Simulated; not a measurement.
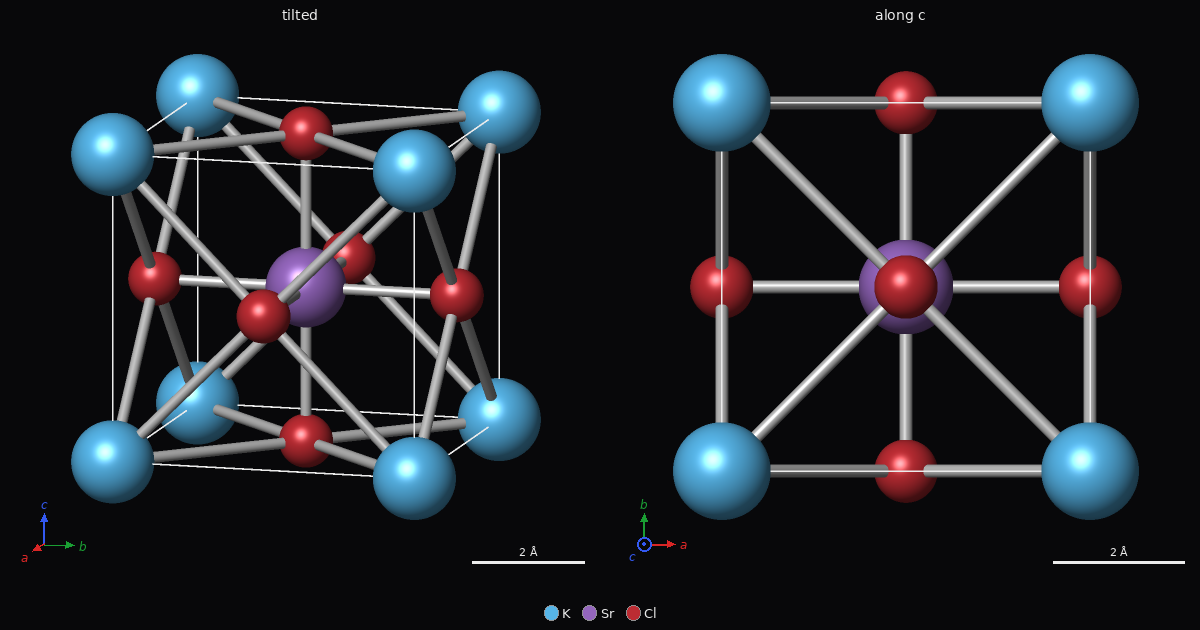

View slightly off an axis and along the c axis, drawn as a ball-and-stick model. Thin lines show the conventional unit cell, with boundary atoms drawn in all their periodic places.

KSrCl₃, cubic perovskite, space group Pm-3m (No. 221), a = 5.636 Å, b = 5.636 Å, c = 5.636 Å, α = 90.00°, β = 90.00°, γ = 90.00°. The initial geometry was a structure type filled with these elements by a generator (whether the compound takes this form wasn't checked). Earlier steps of the study may have refined or changed the cell and positions. The program was used for an electronic-structure calculation on it.

This one geometry was computed with an electronic-structure code (DFT, plane waves, PAW) at three levels of theory: r2SCAN, PBE and HSE06. It was relaxed beforehand with r2SCAN.

### How does the band gap change with the level of theory?

PBE: a gap of 4.48 eV, indirect; r2SCAN: a gap of 5.19 eV, indirect; HSE06: a gap of 5.74 eV, indirect.

### Collect the results in a table.

| level | cutoff (eV) | k-mesh of the run's cell | gap (eV) | pressure (GPa) |
| --- | --- | --- | --- | --- |
| r2SCAN | 500 | 4×4×4 | 5.19 | 0.0 |
| PBE | 420 | 4×4×4 | 4.48 | 0.5 |
| HSE06 | 420 | 4×4×4 | 5.74 | 0.2 |

Gaps are taken on the k-mesh, the band path or extra points of each run.

Wall time of the runs with 5 atoms in the input: PBE single point, 4.3 s; r2SCAN single point, 12 s; HSE06 single point, 2.5 min. They ran on 2 threads (processor not recorded). Launch command: `dft run input.yaml --threads 2 --pin off --max-ram 2211MiB --backend cpu --events-out ev --progress --plain --runs-dir out`. Each time covers all that its run computed. The program was a development build.
